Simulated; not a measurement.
**Levels of theory for the phonons of Li2PdSeO (built on the sites of a database entry of Li2PdO2)**

Aim: how much do the phonons of Li2PdSeO (built on the sites of a database entry of Li2PdO2) hang on the functional and the potentials, and what does each cost?

Main program and level: unnamed code; DFT PBEsol, scalar-relativistic, plane waves, PAW, in the first sound run; inputs show where later runs differ.

The structure was built from a prototype and need not be the compound's stable phase.

## Step 1: The starting structure

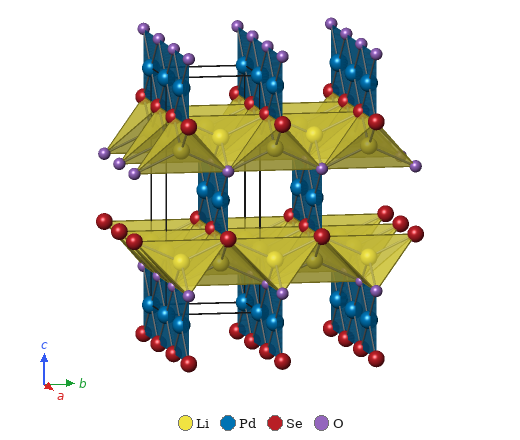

Start, viewed slightly off an axis; lithium yellow, palladium blue, selenium red, oxygen purple. 2×2×1 cells are drawn. This picture shows the conventional cell, with its axes. Some periodic images of atoms are drawn too.

## Step 2: Rough relaxation

The start is far from rest, so a relaxation with loose tolerances brings it close first.

The input, input.yaml:

```yaml
crystal:
  lattice:
    - [-1.55925, 1.9602, 4.90261]
    - [1.55925, -1.9602, 4.90261]
    - [1.55925, 1.9602, -4.90261]
  atoms:
    - { symbol: Li, position: [0.265, 0.265, 0.0] }
    - { symbol: Li, position: [0.735, 0.735, 0.0] }
    - { symbol: Pd, position: [0.0, 0.0, 0.0] }
    - { symbol: Se, position: [0.143, 0.643, 0.5] }
    - { symbol: O, position: [0.857, 0.357, 0.5] }
kpoints:
  mp_grid: { grid: [8, 8, 8] }
hamiltonian:
  xc: pbesol
scf:
  occupations: { method: gaussian, width: 0.1 }
output:
  forces: true
  stress: true
  eigenvalues: true
relax:
  adjacent_minimum: "off"
  f_tol: 0.05
  max_steps: 80
  cell: { stress_tol: 0.5 }
```

Run with:

```sh
$ dft run input.yaml --threads 8 --pin off --max-ram 14336MiB --backend cpu --events-out ev --progress --plain --runs-dir out
```

Numbers of over 12 decimals in the logs are rounded to 6 here.

The program printed:

```text
The last accepted step is kept in <dir> (removed where the run ends without a failure and the disk answers)
[...]
cell:  # Å, volume = 73.8251 Å³
    - [-1.603284, 1.982851, 5.805551]
    - [1.603284, -1.982851, 5.805551]
    - [1.603284, 1.982851, -5.805551]
  atoms:
    - { symbol: Li, position: [0.359661, 0.359661, 2.2804601587500326e-17] }
    - { symbol: Li, position: [0.735401, 0.735401, 1.9811775220508954e-17] }
    - { symbol: Pd, position: [-0.038581, -0.038581, -6.392979128929228e-18] }
    - { symbol: Se, position: [0.109340, 0.609340, 0.500000] }
    - { symbol: O, position: [0.834179, 0.334179, 0.5] }
[key lines of the parts left out:]
SCF converged after 6 iterations
Free energy (F): -13300.283665 eV
Fermi energy:    8.024395 eV
P = ⅓ Tr σ = -0.0034 GPa (-0.034 kbar)
```

Run time: 31 s. Hardware: 8 threads of Arm Neoverse V2, shared host; peak memory 0.6 GiB.

The steps of the relaxation:

```tsv
step	energy less that of the first step (eV)	largest force component (eV/Å)	pressure (GPa)	volume (Å³)
1	0.0000	6.4915	40.85	59.94
2	-2.0526	3.1880	13.14	66.46
3	-2.9439	1.6590	3.51	71.38
4	-3.3122	0.7669	2.54	70.72
5	-3.4763	0.3609	-0.41	72.65
6	-3.5326	0.1331	0.43	71.84
7	-3.5439	0.1006	0.09	72.17
8	-3.5449	0.0488	0.21	72.34
9*	-3.6128	0.0631	1.42	72.34
10	-3.6253	0.0323	0.08	73.70
11	-3.6275	0.0522	0.15	73.79
12	-3.6277	0.0122	-0.01	73.83
13*	-3.6304	0.0123	0.00	73.83
```

Relaxation steps marked * repeat the geometry before them on a plane-wave basis chosen anew for their cell, so energy and pressure can jump there.

The run keeps the 4 symmetry operations that it works with, so distortions that break them were not tested.

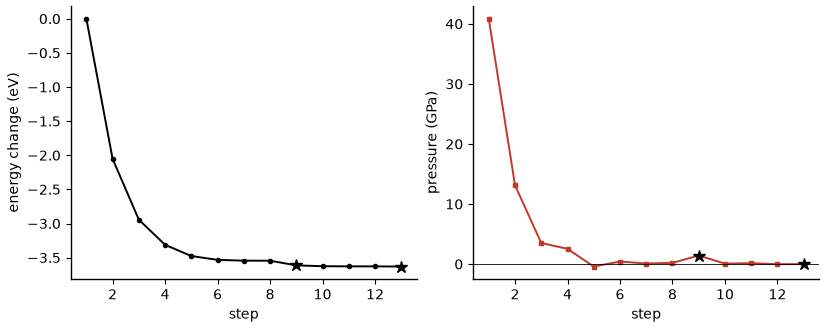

Energy and pressure along the relaxation. Stars mark steps on a basis chosen anew.

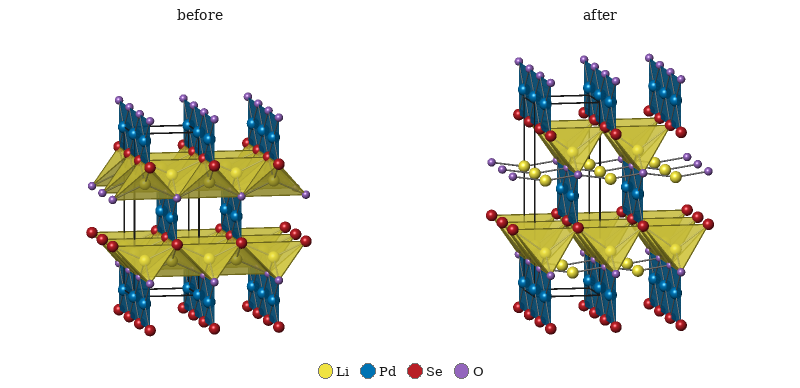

Before and after, at one scale.

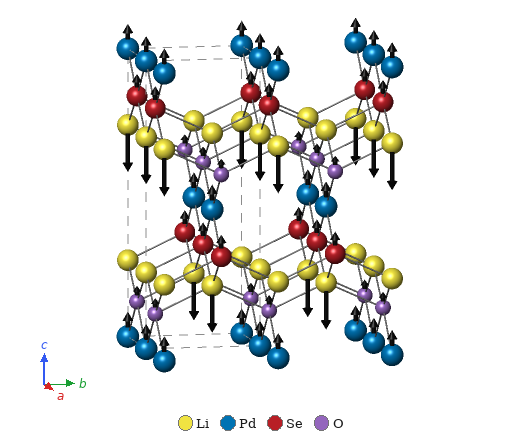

Displacements in the relaxation, exaggerated, measured against the changing cell; the longest in the cell stands for 1.10 Å. 2×2×1 conventional cells are drawn. Some periodic images of atoms are drawn too.

```tsv
cell as run	before	after	change
a (Å)	5.505	6.341	+15.2 %
b (Å)	5.505	6.341	+15.2 %
c (Å)	5.505	6.341	+15.2 %
α (°)	147.09	150.71	+2.5 %
β (°)	138.28	143.55	+3.8 %
γ (°)	54.12	47.42	-12.4 %
volume (Å³/atom)	11.99	14.77	+23.2 %
```

The atoms that moved most (Å, as changes of fractional coordinates times the final cell):

```tsv
atom	dx	dy	dz	length
Li1	0.000	0.000	1.099	1.099
Pd3	0.000	0.000	-0.448	0.448
Se4	0.000	0.000	-0.391	0.391
O5	0.000	0.000	-0.265	0.265
```

Final coordinates:

```cif
data_structure
_symmetry_space_group_name_H-M 'P 1'
_symmetry_Int_Tables_number 1
_cell_length_a 6.3409
_cell_length_b 6.3409
_cell_length_c 6.3409
_cell_angle_alpha 150.708
_cell_angle_beta 143.555
_cell_angle_gamma 47.425
_cell_volume 73.83
loop_
_atom_site_label
_atom_site_type_symbol
_atom_site_fract_x
_atom_site_fract_y
_atom_site_fract_z
_atom_site_occupancy
Li1 Li 0.35966 0.35966 0.00000 1
Li2 Li 0.73540 0.73540 0.00000 1
Pd3 Pd 0.96142 0.96142 0.00000 1
Se4 Se 0.10934 0.60934 0.50000 1
O5 O 0.83418 0.33418 0.50000 1
```

Numbers from this step:

- pressure: -0.003420 GPa
- volume per atom: 14.77 Å³
- gap on the k-mesh: 0.1004 eV
- direct gap on mesh: 0.5019 eV

In this step the volume went from 11.99 to 14.77 Å³/atom.

## Step 3: Bringing the structure to rest

Harmonic phonons are second derivatives at a point where the forces vanish, and they are wanted at zero stress, so atoms and cell are relaxed first.

The input, input.yaml:

```yaml
crystal:
  lattice:
    - [-1.6032840828, 1.9828509616, 5.8055507648]
    - [1.6032840828, -1.9828509616, 5.8055507648]
    - [1.6032840828, 1.9828509616, -5.8055507648]
  atoms:
    - { symbol: Li, position: [0.3596611096, 0.3596611096, 0.0] }
    - { symbol: Li, position: [0.7354009998, 0.7354009998, 0.0] }
    - { symbol: Pd, position: [-0.038581177, -0.038581177, 0.0] }
    - { symbol: Se, position: [0.10934033, 0.60934033, 0.5] }
    - { symbol: O, position: [0.8341787376, 0.3341787376, 0.5] }
kpoints:
  mp_grid: { grid: [12, 12, 12] }
hamiltonian:
  xc: pbesol
scf:
  occupations: { method: gaussian, width: 0.01 }
output:
  forces: true
  stress: true
  eigenvalues: true
  write_density: true
  write_potential: true
  elf: true
  volumetric_format: npy
relax:
  adjacent_minimum: "off"
  f_tol: 0.005
  max_steps: 80
  cell: { stress_tol: 0.05 }
```

The program printed:

```text
[...]
Crystal: 5 atoms, lattice volume = 73.825 Å³
Basis set: ecut = 420 eV, 1465 PW (Γ), FFT grids on a1−a2, a2, a2+a3, exchange–correlation on 72×90×48 points (8 copies of the dense FFT grid, shifted against one another)
Bands: 28, of which v1, the nominal top of the filled ones, is band 23 counted from 1 (22 counted from 0)
Symmetry: 4 space group operations
[...]
k-points: 280 of 1728 (time reversal used)
[...]
SCF iter   1: F=—  HF=-13300.297068 eV  |F-HF|=—  |Δ(HF+E_count)|=         —  Δρ=1.02e-2  dr2=7.16e-2  ethr=1.77e-3  ⟨swp⟩=6.1  Hψ=33295  notcnv=0
[...]
SCF iter   8: F=-13300.283367 eV  HF=-13300.283367 eV  |F-HF|=8.20e-10  |Δ(HF+E_count)|=   1.49e-7  Δρ=5.90e-6  dr2=3.59e-8  ethr=2.17e-10  ⟨swp⟩=11.9  Hψ=53882  notcnv=0
SCF 1 converged in 8 iterations: F = -13300.283367 eV  dr2 = 3.59e-8
  Residual-converged pass: ⟨swp⟩=1.0  Hψ=8963  notcnv=0  max |occ|·‖R‖ = 7.1e-9 eV (tolerance 1.0e-8 eV)  dr2=3.59e-8  dr2_onsite=2.96e-9  max |Δocc| = 4.2e-25
[...]
relax step   1: F+E_penalty+E_count = -13300.28336651 eV  Δ(F+E_penalty+E_count) = +0.000e0 eV  max|allowed force component| = 1.166e-2 eV/Å  Δτ_max = 0.0000 Å  P = -0.011 GPa  Ω = 73.825 Å³  (8 SCF iters, dr2 threshold 1.00e-7 eV, accepted)
Crystal: 5 atoms, lattice volume = 73.842 Å³
[...]
SCF iter   6: F=-13300.283369 eV  HF=-13300.283369 eV  |F-HF|=4.73e-11  |Δ(HF+E_count)|=  2.55e-11  Δρ=1.25e-6  dr2=2.15e-9  ethr=1.86e-11  ⟨swp⟩=6.7  Hψ=38143  notcnv=0
SCF 2 converged in 6 iterations: F = -13300.283369 eV  dr2 = 2.15e-9
relax step   2: F+E_penalty+E_count = -13300.28336940 eV  Δ(F+E_penalty+E_count) = -2.889e-6 eV  max|allowed force component| = 1.659e-3 eV/Å  Δτ_max = 0.0009 Å  P = +0.001 GPa  Ω = 73.842 Å³  energy of the carried Pulay correction = -2.070e-5 eV  (6 SCF iters, dr2 threshold 8.53e-9 eV, accepted)
[...]
SCF iter   1: F=—  HF=-13300.283388 eV  |F-HF|=—  |Δ(HF+E_count)|=         —  Δρ=3.45e-6  dr2=3.25e-9  ethr=4.13e-7  ⟨swp⟩=3.0  Hψ=51058  notcnv=0
eigensolver tolerance schedule: the retry pair's looser diagonalisation over-reported the residual by 58453.66 of it (diagonalisation noise at an unbounded share of the residual, at the tolerance the schedule requests for it); recorded, not acted on — ethr = c·dr2/N_el stays at c = 1.0e-1
[...]
SCF iter   2: F=—  HF=-13300.283389 eV  |F-HF|=—  |Δ(HF+E_count)|=   1.25e-6  Δρ=1.76e-6  dr2=1.67e-9  ethr=7.06e-12  ⟨swp⟩=3.0  Hψ=17691  notcnv=0
[...]
SCF iter   5: F=-13300.283389 eV  HF=-13300.283389 eV  |F-HF|=1.09e-11  |Δ(HF+E_count)|=  3.64e-11  Δρ=2.01e-7  dr2=3.97e-11  ethr=1.00e-12  ⟨swp⟩=4.1  Hψ=38492  notcnv=0
SCF 3 converged in 5 iterations: F = -13300.283389 eV  dr2 = 3.97e-11
relax step   3: F+E_penalty+E_count = -13300.28338936 eV  Δ(F+E_penalty+E_count) = -1.997e-5 eV  max|allowed force component| = 1.672e-3 eV/Å  Δτ_max = 0.0000 Å  P = +0.002 GPa  Ω = 73.842 Å³  stress off target by 1.92e-2 GPa  SCF on the basis re-selected at this cell (its energy is not comparable with the rows above)  (5 SCF iters)
[...]
SCF converged after 5 iterations
Free energy (F): -13300.283389 eV
[...]
Internal energy: -13300.283389 eV  (E = F + TS)
E sigma→0 (E₀):  -13300.283389 eV
Fermi energy:    8.008190 eV
[...]
--- Forces (eV/Å), atoms counted from 1 ---
  atom   1  Li     0.00000000     0.00000000    -0.00148650
  atom   2  Li     0.00000000     0.00000000    -0.00096694
  atom   3  Pd     0.00000000     0.00000000     0.00034260
  atom   4  Se     0.00000000     0.00000000     0.00044122
  atom   5  O      0.00000000     0.00000000     0.00167200
  max |Σ_I F_I| component: 2.39e-6 eV/Å
--- Stress (GPa, compression-positive) ---
       -0.009909       0.000000       0.000000
        0.000000      -0.004647       0.000000
        0.000000       0.000000       0.019159
  P = ⅓ Tr σ = 0.0015 GPa (0.015 kbar)
--- Band table (eV; the first three rows and the last of 280) ---
  k-point 0: bands = [... 19 lower, 5.8326, 5.9975, 6.1905, 7.3640, 9.6598, 10.0575, 12.4689, 14.8894, ... 1 higher]
  k-point 1: bands = [... 19 lower, 5.6767, 6.0003, 6.4589, 7.3066, 9.6279, 9.9741, 12.8585, 14.5109, ... 1 higher]
  k-point 2: bands = [... 19 lower, 5.6614, 6.1817, 6.5364, 7.1786, 9.1278, 10.4861, 13.4298, 14.2564, ... 1 higher]
  k-point 279: bands = [... 19 lower, 5.6371, 5.8329, 5.9514, 7.7432, 10.4171, 11.6755, 12.5144, 13.3978, ... 1 higher]
--- Relaxed structure (2 steps of the walk, 2 accepted, 1 SCFs on fresh bases) ---
[...]
cell:  # Å, volume = 73.8421 Å³
    - [-1.602701, 1.982843, 5.809025]
    - [1.602701, -1.982843, 5.809025]
    - [1.602701, 1.982843, -5.809025]
  atoms:
    - { symbol: Li, position: [0.359593, 0.359593, 0] }
    - { symbol: Li, position: [0.735454, 0.735454, 0] }
    - { symbol: Pd, position: [-0.038567, -0.038567, 0] }
    - { symbol: Se, position: [0.109262, 0.609262, 0.5] }
    - { symbol: O, position: [0.834257, 0.334257, 0.500000] }
```

Wall time 24 s (8 threads); peak memory 0.83 GiB; 3.1 min of CPU time.

Little changed from the start: no atom moved by 0.005 Å and no cell edge by 0.1 %.

Numbers from this step:

| Quantity | Value |
| --- | --- |
| pressure | 0.001534 GPa |
| gap on the k-mesh | 0.1045 eV |
| direct gap on mesh | 0.4562 eV |

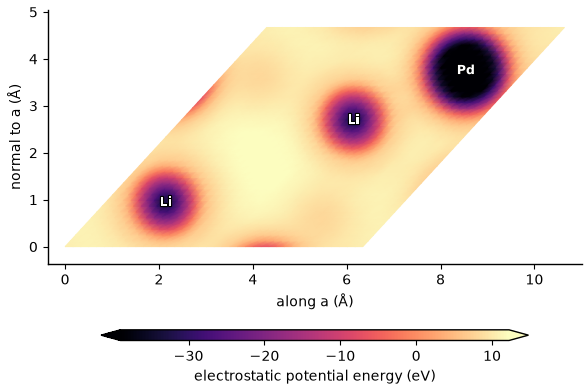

Electrostatic potential energy in the ab plane of the cell as run, not the conventional one, at fractional z = 0.000, with atoms of Li and Pd within 0.2 Å of it. With pseudopotentials it is smooth inside the atoms' cores, unlike the true potential. The map starts off the cell's origin, so that atoms lie inside it.

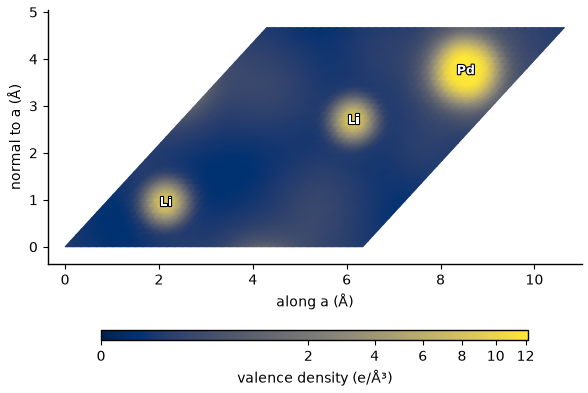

Valence density in the ab plane of the cell as run, not the conventional one, at fractional z = 0.000, with atoms of Li and Pd within 0.2 Å of it. It is the smooth field of the valence electrons, not physical close to the nuclei. The map starts off the cell's origin, so that atoms lie inside it. The colour scale is stretched toward low values.

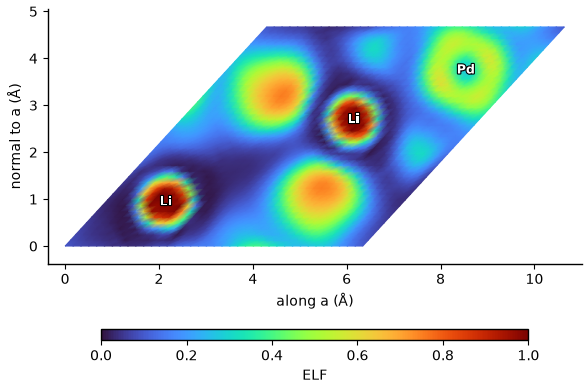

ELF in the ab plane of the cell as run, not the conventional one, at fractional z = 0.000, with atoms of Li and Pd within 0.2 Å of it. It is the smooth field of the valence electrons, not physical close to the nuclei. The map starts off the cell's origin, so that atoms lie inside it.

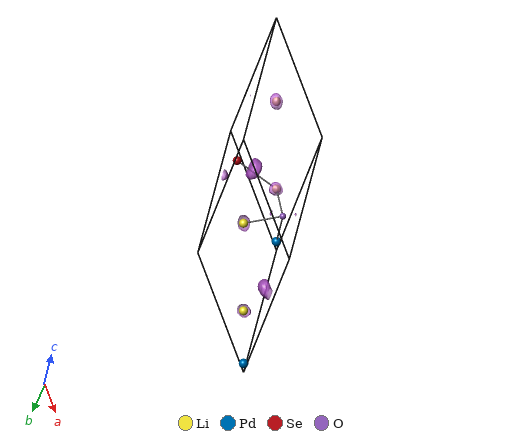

Surface of ELF = 0.85. Drawn on the cell as run, not the conventional one. Bonds to atoms that aren't drawn are left out.

In this step the volume went from 14.77 to 14.77 Å³/atom.

## Step 4: Tight relaxation

Phonons need a cell at rest on their own settings, so the relaxation is repeated with tight tolerances on forces and stress, using the mesh and the filling of the phonon run that follows.

The input, input.yaml:

```yaml
crystal:
  lattice:
    - [-1.6027012064, 1.9828428766, 5.8090253867]
    - [1.6027012064, -1.9828428766, 5.8090253867]
    - [1.6027012064, 1.9828428766, -5.8090253867]
  atoms:
    - { symbol: Li, position: [0.3595934726, 0.3595934726, 0.0] }
    - { symbol: Li, position: [0.7354539111, 0.7354539111, 0.0] }
    - { symbol: Pd, position: [-0.0385668272, -0.0385668272, 0.0] }
    - { symbol: Se, position: [0.1092620476, 0.6092620476, 0.5] }
    - { symbol: O, position: [0.8342573959, 0.3342573959, 0.5] }
kpoints:
  mp_grid: { grid: [12, 12, 12] }
hamiltonian:
  xc: pbesol
scf:
  occupations: { method: gaussian, width: 0.01 }
output:
  forces: true
  stress: true
  eigenvalues: true
relax:
  adjacent_minimum: "off"
  f_tol: 0.001
  max_steps: 60
  cell: { stress_tol: 0.01 }
```

The program printed:

```text
[...]
Crystal: 5 atoms, lattice volume = 73.842 Å³
Basis set: ecut = 420 eV, 1465 PW (Γ), FFT grids on a1+a3, a2+a3, a3, exchange–correlation on 54×48×90 points (8 copies of the dense FFT grid, shifted against one another)
Bands: 28, of which v1, the nominal top of the filled ones, is band 23 counted from 1 (22 counted from 0)
Symmetry: 4 space group operations
[...]
cell:  # Å, volume = 73.8395 Å³
    - [-1.602219, 1.982518, 5.811520]
    - [1.602219, -1.982518, 5.811520]
    - [1.602219, 1.982518, -5.811520]
  atoms:
    - { symbol: Li, position: [0.359513, 0.359513, 0.0] }
    - { symbol: Li, position: [0.735469, 0.735469, 0.0] }
    - { symbol: Pd, position: [-0.038539, -0.038539, 0.0] }
    - { symbol: Se, position: [0.109272, 0.609272, 0.500000] }
    - { symbol: O, position: [0.834285, 0.334285, 0.500000] }
[key lines of the parts left out:]
SCF converged after 7 iterations
Free energy (F): -13300.283387 eV
Fermi energy:    8.009039 eV
P = ⅓ Tr σ = -0.0004 GPa (-0.004 kbar)
```

It took 39 s on 8 threads; peak memory 0.82 GiB.

Little changed from the start: no atom moved by 0.005 Å and no cell edge by 0.1 %.

This step gave:

```
pressure           : -4.24e-4 GPa
gap on the k-mesh  : 0.1028 eV
direct gap on mesh : 0.4547 eV
```

The largest force component left is 0.55 meV/Å and the pressure is 0.000 GPa, within the tolerances set. The cell now holds 14.77 Å³/atom.

[end of part 1 of 3]

[Logs are printed without paths, hosts, clocks, repeated set-up lines and the standing remarks that a program may print on its own settings, such as how far it seeks lower states.]

[Hosts, paths, dates, database ids (printed as entryN), source tags and the programs' standing remarks are cut or masked in the printed files.]
